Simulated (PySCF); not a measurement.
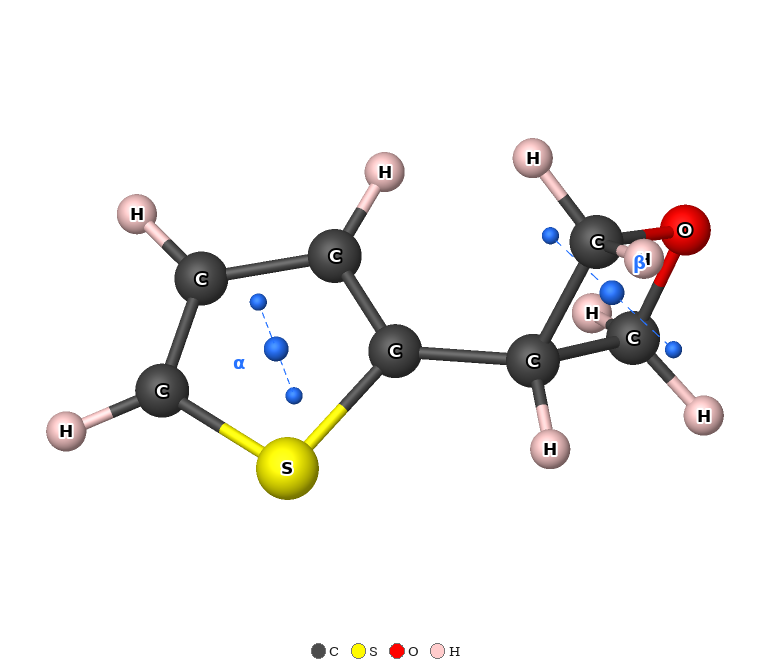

The small points mark where nucleus-independent chemical shifts (NICS) were computed: at the centre of each lettered ring and 1 Å above and below it. Computed geometry: PBE0-D3(BJ)/def2-SVP optimisation. No frequency run is at hand to confirm it as a minimum. Properties computed with GIAO PBE0/pcSseg-1 NMR shielding, non-relativistic, IEF-PCM benzene (PySCF 2.14.0).

Give NICS(0), NICS(1) and the out-of-plane component NICS(1)zz for each ring (means of the two sides).

```tsv
ring	members	NICS(0)	NICS(1)	NICS(1)zz
α	C4S	−12.5	−11.3	−26.5
β	C3O	1.8	2.6	3.7
```

Values in ppm.

What do the values say about the ring currents?

Ring α: diatropic, as in an aromatic ring. NICS is one index among several.

Time and hardware: the PBE0/pcSseg-1 NMR shielding run behind this (17 atoms in its input) took 84 s on one thread (processor not recorded).
